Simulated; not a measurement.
# Abstraction of Br: CBrCl2F + C2H2F → CCl2F + C2H2BrF

Species: CBrCl2F (bromodichlorofluoromethane) `FC(Cl)(Cl)Br`, singlet; C2H2F `C=[C]F`, doublet; CCl2F (dichlorofluoromethyl radical) `F[C](Cl)Cl`, doublet; C2H2BrF `C=C(F)Br`, singlet. A radical takes Br: the energy is the difference in strength between two C–Br bonds in different surroundings.

Shapes, held fixed at every level: PBE0-D4/def2-TZVP. Programs: an electronic-structure code. Electronic energies: no zero-point or thermal term.

```json
{"level": "HF/def2-SVP", "kind": "Hartree–Fock", "ΔE (kJ/mol)": "-83.1", "core time (sum over the molecules)": "–"}
{"level": "SPW92/def2-TZVPP", "kind": "LDA", "ΔE (kJ/mol)": "-97.6", "core time (sum over the molecules)": "8.7 s"}
{"level": "B3LYP-D4/def2-TZVPP", "kind": "global hybrid", "ΔE (kJ/mol)": "-93.5", "core time (sum over the molecules)": "27 s"}
{"level": "BHLYP-D4/def2-TZVPP", "kind": "global hybrid", "ΔE (kJ/mol)": "-94.5", "core time (sum over the molecules)": "22 s"}
{"level": "r2SCAN0-D4/def2-TZVPP", "kind": "global hybrid", "ΔE (kJ/mol)": "-94.0", "core time (sum over the molecules)": "35 s"}
{"level": "wB97M-V/def2-TZVPP", "kind": "range-separated hybrid", "ΔE (kJ/mol)": "-89.3", "core time (sum over the molecules)": "71 s"}
{"level": "wB97X-V/def2-TZVPP", "kind": "range-separated hybrid", "ΔE (kJ/mol)": "-93.4", "core time (sum over the molecules)": "51 s"}
{"level": "B2PLYP/def2-TZVPP", "kind": "double hybrid", "ΔE (kJ/mol)": "-94.6", "core time (sum over the molecules)": "41 s"}
```

B2PLYP/def2-TZVPP gives ΔE = -94.6 kJ/mol; the levels span -97.6 to -83.1. The median of the levels is -93.7. No measured value is set beside it here. Spin contamination: C2H2F (⟨S²⟩ up to 0.93). Open shells run unrestricted unless RO is named. Relativity is left out for Br unless named. Correlated rows may include outer-core shells of Br, which these sets cover unevenly. Core time is wall time times threads, on shared x86 and Arm servers, and rough.

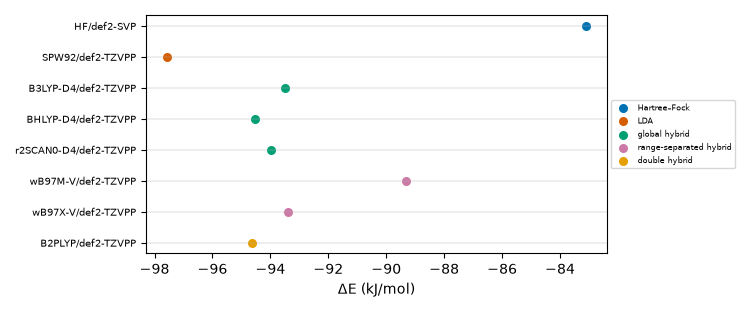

The values of the table, level by level.

Time and hardware: 35 timed runs behind this (inputs of 4 to 6 atoms) took 0.4 to 32 s of wall time each (median 3 s), on 2 to 4 threads (processor not recorded). Of these: BHLYP-D4/def2-TZVPP single point (4 runs, 4 to 6 atoms), 0.95 to 4.8 s each; r2SCAN0-D4/def2-TZVPP single point (4 runs, 4 to 6 atoms), 1.5 to 7.5 s each; wB97X-V/def2-TZVPP single point (4 runs, 4 to 6 atoms), 2.1 to 12 s each; PBE0-D4/def2-TZVP vibrational analysis (3 runs, 4 to 5 atoms), 27 to 32 s each. This isn't a like-for-like benchmark. The program was a development build.
